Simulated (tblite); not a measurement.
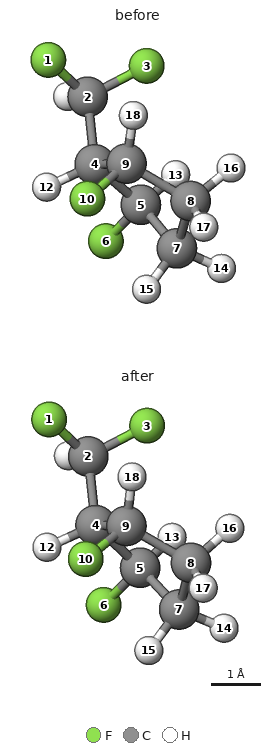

The structure of C6H8F4 before (top) and after (bottom) a relaxation, at one scale.

Style: ball-and-stick. Shown from a free direction.

Method: tblite, GFN2-xTB geometry optimisation, gas phase. 

**Summarise the run.**

An H atom moves most after the best rigid fit: 0.11 Å. Largest moves by element: H 0.11 Å, F 0.07 Å, C 0.05 Å. Some distances before and after: C–C 1.515 → 1.541 Å, C–C 1.503 → 1.522 Å, C–F 1.355 → 1.374 Å, C–H 1.102 → 1.090 Å. Bond angles that change, for instance: C–C–F 106.9° → 109.8°, C–C–H 115.4° → 112.7°, C–C–H 113.2° → 111.1°. Over 44 geometry steps the energy falls by 0.100 eV.

Run time: the GFN2-xTB geometry optimisation behind this (18 atoms in its input) took 0.2 s of wall time on one thread of Intel Xeon 6975P-C, with a peak memory of 0.18 GiB. The host was shared with other jobs, which can slow a run.
